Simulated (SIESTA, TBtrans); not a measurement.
# 17 atomic layers of InAs(001), As-terminated, between W(100) leads (relaxed at zero bias, lead layers held): electron transport, part 3 of 3

A study of how the conductance of 17 atomic layers of InAs(001), As-terminated, between W(100) leads (relaxed at zero bias, lead layers held) changes with the level of theory. The current runs along the third cell vector; the first and last atoms are layers of the leads.

SIESTA 5.4.2 and TBtrans 5.4.2; PBE, numerical atomic orbitals (DZP), PseudoDojo norm-conserving files converted to PSML; other levels are named step by step (the session's first sound run).

So far, conductance (G₀): step 5 (T(E) at 0 V, case PBE, DZP, periodic) 0.0176. Also open channels of the lead: step 5 2.57.

## (6) The junction at zero bias, case basis SZP

This step: PBE, numerical atomic orbitals (SZP), PseudoDojo norm-conserving files converted to PSML; periodic run of the junction (SIESTA 5.4.2).

Changed here: basis SZP. A smaller basis is cheaper as a rule and a larger one more complete; the conductance shows what that is worth. The electrode was run again at this level first.

File DEV.fdf:

```
SystemLabel DEV
NumberOfAtoms 43
NumberOfSpecies 3
%block ChemicalSpeciesLabel
  1 74 W
  2 33 As
  3 49 In
%endblock ChemicalSpeciesLabel
LatticeConstant 1.0 Ang
%block LatticeVectors
  4.497199 0.000000 0.000000
  0.000000 4.497199 0.000000
  0.000000 0.000000 46.858923
%endblock LatticeVectors
AtomicCoordinatesFormat Ang
%block AtomicCoordinatesAndAtomicSpecies
  0.000000 0.000000 0.795000 1
  2.248600 2.248600 0.795000 1
  2.248600 0.000000 2.385000 1
  0.000000 2.248600 2.385000 1
  0.000000 0.000000 3.975000 1
  2.248600 2.248600 3.975000 1
  2.248600 0.000000 5.565000 1
  0.000000 2.248600 5.565000 1
  0.000000 0.000000 7.136070 1
  2.248600 2.248600 7.213554 1
  2.248600 0.000000 8.719605 1
  0.000000 2.248600 8.674522 1
  0.000000 0.000001 10.100531 2
  2.248600 -0.000002 12.024083 3
  2.248600 2.248598 13.572596 2
  0.000000 2.248600 15.117721 3
  0.000000 0.000000 16.606049 2
  2.248600 0.000000 18.119324 3
  2.248600 2.248600 19.619692 2
  0.000000 2.248600 21.131693 3
  0.000000 0.000000 22.642164 2
  2.248600 0.000000 24.144620 3
  2.248600 2.248600 25.650614 2
  0.000000 2.248599 27.144275 3
  0.000000 -0.000000 28.649766 2
  2.248600 0.000000 30.143900 3
  2.248600 2.248600 31.693235 2
  0.000000 2.248600 33.239744 3
  0.000000 0.000000 35.162558 2
  2.248600 0.000000 36.593825 1
  0.000000 2.248600 36.546603 1
  0.000001 0.000000 38.134789 1
  2.248600 2.248600 38.054349 1
  2.248600 0.000000 39.712542 1
  0.000000 2.248600 39.719334 1
  0.000000 0.000000 41.293923 1
  2.248600 2.248600 41.293923 1
  2.248600 0.000000 42.883923 1
  0.000000 2.248600 42.883923 1
  0.000000 0.000000 44.473923 1
  2.248600 2.248600 44.473923 1
  2.248600 0.000000 46.063923 1
  0.000000 2.248600 46.063923 1
%endblock AtomicCoordinatesAndAtomicSpecies
XC.Functional GGA
XC.Authors PBE
PAO.BasisSize SZP
PAO.EnergyShift 0.01 Ry
PAO.SplitNorm 0.15
Mesh.Cutoff 300 Ry
ElectronicTemperature 300 K
Spin non-polarized
MaxSCFIterations 200
SCF.MustConverge true
SCF.DM.Tolerance 0.0001
SCF.H.Tolerance 0.001 eV
SCF.Mixer.Method Pulay
SCF.Mixer.Weight 0.05
SCF.Mixer.History 10
WriteMullikenPop 1
%block kgrid.MonkhorstPack
  6 0 0 0.0
  0 6 0 0.0
  0 0 2 0.0
%endblock kgrid.MonkhorstPack
%block TS.Elecs
  Left
  Right
%endblock TS.Elecs
%block TS.Elec.Left
  HS ELEC.TSHS
  DM-init bulk
  chemical-potential Left
  semi-inf-direction -A3
  electrode-position 1
  bulk true
  Eta 0.0001 eV
  Out-of-core true
  tbt.Out-of-core false
%endblock TS.Elec.Left
%block TS.Elec.Right
  HS ELEC.TSHS
  DM-init bulk
  chemical-potential Right
  semi-inf-direction +A3
  electrode-position end -1
  bulk true
  Eta 0.0001 eV
  Out-of-core true
  tbt.Out-of-core false
%endblock TS.Elec.Right
%block TS.ChemPots
  Left
  Right
%endblock TS.ChemPots
%block TS.ChemPot.Left
  mu V/2
  contour.eq
    begin
      C-Left
      T-Left
    end
%endblock TS.ChemPot.Left
%block TS.Contour.C-Left
  part circle
  from -100.0 eV + V/2 to -10 kT + V/2
  points 40
  method g-legendre
%endblock TS.Contour.C-Left
%block TS.Contour.T-Left
  part tail
  from prev to inf
  points 10
  method g-fermi
%endblock TS.Contour.T-Left
%block TS.ChemPot.Right
  mu -V/2
  contour.eq
    begin
      C-Right
      T-Right
    end
%endblock TS.ChemPot.Right
%block TS.Contour.C-Right
  part circle
  from -100.0 eV - V/2 to -10 kT - V/2
  points 40
  method g-legendre
%endblock TS.Contour.C-Right
%block TS.Contour.T-Right
  part tail
  from prev to inf
  points 10
  method g-fermi
%endblock TS.Contour.T-Right
TS.Elecs.Neglect.Principal true
TS.Contours.Eq.Pole 2.5 eV
%block TS.Contours.nEq
  neq
%endblock TS.Contours.nEq
%block TS.Contour.nEq.neq
  part line
  from -|V|/2 - 5 kT to |V|/2 + 5 kT
  delta 0.02 eV
  method mid-rule
%endblock TS.Contour.nEq.neq
Diag.ParallelOverK true
SaveElectrostaticPotential true
DM.UseSaveDM true
SolutionMethod diagon
TS.HS.Save true
```

On the command line:

```sh
> OMP_NUM_THREADS=1 mpirun -n 4 siesta DEV.fdf > szp.scf0.out
```

Log:

```text
[...]
initatomlists: Number of atoms, orbitals, and projectors:     43   576  1138
siesta: k-grid: Number of k-points = 46
Attempting to read DM from file... Failed...
InitMesh: MESH = 48 x 48 x 500 = 1152000
[...]
iscf     Eharris(eV)        E_KS(eV)     FreeEng(eV)     dDmax    Ef(eV) dHmax(eV)
[...]
scf:   25   -94059.271156   -94059.271155   -94059.301126  0.000071 -3.368123  0.002040
   scf:   26   -94059.271167   -94059.271161   -94059.301127  0.000056 -3.368023  0.001327
   scf:   27   -94059.271170   -94059.271165   -94059.301127  0.000047 -3.367954  0.001062
   scf:   28   -94059.271172   -94059.271169   -94059.301128  0.000024 -3.367931  0.000872
[...]
SCF Convergence by DM+H criterion
max |DM_out - DM_in|         :     0.0000240765
max |H_out - H_in|      (eV) :     0.0008724897
SCF cycle converged after 28 iterations
siesta:         Total =  -94059.271169
siesta:         Fermi =      -3.367931
Job completed
```

It took 5.5 min on 4 MPI ranks of Arm Neoverse V1, shared host; peak memory 1.6 GiB.

This step gave:

```
free energy  : -94059.3011 eV
Fermi energy : -3.368 eV
orbitals     : 576
lead step    : 0.06044 eV
```

Counted from each run's Fermi level, the end layer's on-site energies lie 0.060 eV from those of the bulk electrode, a step that scatters a little. The largest force on an atom between the electrode layers is 0.43 eV/Å.

## (7) T(E) at 0 V, case basis SZP

This step: PBE, numerical atomic orbitals (SZP), PseudoDojo norm-conserving files converted to PSML; Hamiltonian of the periodic cell between leads' self-energies (TBtrans 5.4.2).

File TBT.fdf:

```
TS.Voltage 0 eV
TBT.HS DEV.TSHS
%block TBT.k
  12 0 0 0.0
  0 12 0 0.0
  0 0 1 0.0
%endblock TBT.k
%block TBT.Contour.line
  from -1.02 eV to 1.02 eV
  delta 0.04 eV
  method mid-rule
%endblock TBT.Contour.line
TBT.T.Bulk true
TBT.DOS.Gf true
TBT.T.Eig 0
TBT.Elecs.Eta 0.0001 eV
%include DEV.fdf
```

On the command line:

```sh
> OMP_NUM_THREADS=1 mpirun -n 4 tbtrans TBT.fdf > szp.tbt0.out
```

Log:

```text
[set-up: chosen lines alone; mixer, timer, moment and ruler lines and repeats of a warning are left out throughout]
                           *  WELCOME TO TBtrans  *
reinit: Reading from file TBT.fdf
reinit: System Label: DEV
tbt: Number of transport k-points = 74
tbt: Electronic temperature (reference)             =  300.0000 K
tbt: No applied bias
tbt:           >> Electrodes <<
tbt: >> Left
tbt:   Chemical shift                               =    0.000000 eV
tbt:   Electronic temperature                       =  300.000000 K
[...]
tbt:   Electronic temperature                       =  300.000000 K
tbt:   Electrode self-energy imaginary Eta          =  0.1000E-03 eV
ts:              >> TBtrans contour <<
 Left principal cell is perfect!
 Right principal cell is perfect!
Region (27): [A]-device
  [ 9 -- 35 ]
  [ 1 -- 8 ]
  [ 9 -- 14 ]
  [ 36 -- 43 ]
  [ 28 -- 35 ]
Region (5): [TRI] device region
tbt: [memory] sum of electrode and sparse: 12.922 MB
tbt: Estimated file size of DEV.TBT.nc: 8.345 MB
[...]
Currents (ensure entire Fermi function window):
Left -> Right, V [V] / I [A]:  0.00000     V /  0.00000     A
Left -> Right, V [V] / P [W]:  0.00000     V /  0.00000     W
```

It took 2.4 min on 4 MPI ranks; peak memory 0.24 GiB.

Numbers from this step:

| Item | Value |
| --- | --- |
| transmission at the Fermi level | 0.02205 |
| open channels of the lead | 2.595 |
| conductance | 0.02080 G₀ |
| conductance per area | 7.97e12 S/m² |

One spin. The transmission by energy, zero at the Fermi level:

```csv
energy (eV),transmission
-1.000,0.0105
-0.880,0.0115
-0.840,0.0285
-0.760,0.00168
-0.640,2.4e-4
-0.520,0.00154
-0.400,0.00538
-0.280,0.00280
-0.160,0.0249
-0.080,0.0311
-0.040,0.0175
0.000,0.0220
0.040,0.0296
0.160,0.00283
0.280,0.00181
0.400,0.00467
0.520,0.0370
0.600,0.0532
0.640,0.0303
0.760,0.0793
0.880,0.139
1.000,0.221
```

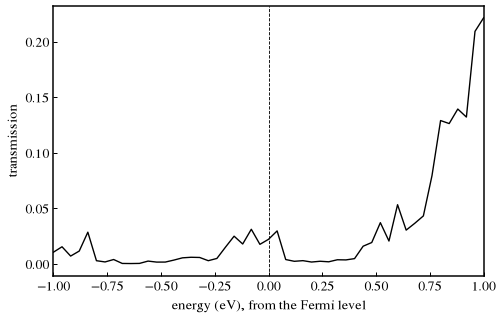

Transmission, plotted against energy.

The conductance is 0.0208 G0, 18 % over that of the case PBE, DZP, periodic. Per area that is a resistance of 0.126 Ω µm².

## (8) Levels compared

This step: transmission of one junction over levels of basis, functional and code, with cost (SIESTA post-processed).

The levels are set side by side. They share one geometry, unless a row names other leads, so they differ by the settings that each row names.

Times from shared hosts. Ladder, by row:

```csv
level,program,"T at E_F, sum over listed spins",conductance (G0),r.m.s. of T(E) from the first row,"core-minutes, all zero-bias steps"
"PBE, DZP, periodic",TBtrans,0.01612,0.01764,0,80.95
basis SZP,TBtrans,0.02205,0.0208,0.01488,32.54
```

1e-10 stands for smaller values and for energies where a level's lead has no channel. Transmission against energy, zero at the Fermi level:

```csv
energy (eV),"PBE, DZP, periodic",basis SZP
-1.000,0.00797,0.0105
-0.960,0.0322,0.0153
-0.840,0.00734,0.0285
-0.800,0.0402,0.00280
-0.720,0.0222,0.00386
-0.680,8.5e-4,3.2e-4
-0.520,0.00417,0.00154
-0.400,0.00807,0.00538
-0.240,0.00473,0.00483
-0.080,0.0311,0.0311
0.000,0.0161,0.0220
0.080,0.00644,0.00384
0.240,0.00602,0.00229
0.400,0.00911,0.00467
0.520,0.0250,0.0370
0.680,0.0464,0.0365
0.840,0.164,0.126
1.000,0.253,0.221
```

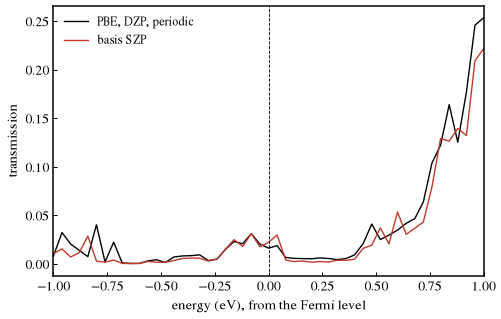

Transmission against energy.

## (9) Summary of results

| Property | Result |
| --- | --- |
| conductance, PBE, DZP, periodic | 0.0176 G₀ |
| conductance, basis SZP | 0.0208 G₀ |
| largest force component left on a free atom in the relaxation shown, at its settings | 0.0938 eV/Å |

What this shows: The conductance is 0.0176 G0 by PBE, DZP, periodic and spans 0.0176 (PBE, DZP, periodic) to 0.0208 G0 (basis SZP) over the 2 levels of the ladder counted here; side tests aren't counted. So the choice matters moderately. In the case PBE, DZP, periodic the junction passes 0.70 % of what the lead's channels allow. Among rungs that give a conductance the cost spans 33 to 81 core-minutes on shared hosts, where costs within about 30 % count as alike and the number of cycles enters too; no other level comes within 10 % of the conductance by PBE, DZP, periodic. In the case basis SZP T(E) doesn't run one way near the Fermi level; it lies from 0.0038 to 0.031 within 0.08 eV. The transverse mesh and the energy step were not refined, so the conductance is not shown to be converged. The join to the bulk electrodes is poor in 1 of the transmission runs shown, as the density of states beside them shows, so differences of a few per cent between cases aren't significant. The barrier is strained to the lead's lattice, with one termination and registry; semilocal functionals give it too small a gap. Spin-orbit coupling is left out. Of the session's 8 records, 1 is not shown: repeated electrode runs and relaxations, cycles of the same form as earlier ones, some side tests of settings, or summaries that rest on unsound runs.

[Logs are printed without paths, hosts, clocks, repeated set-up lines and the standing remarks that a program may print on its own settings, such as how far it seeks lower states.]

[Hosts, paths, dates, database ids (printed as entryN), source tags and the programs' standing remarks are cut or masked in the printed files.]

[The hand estimate by Mott's formula is printed only where it lies within 25 % of the full integral.]
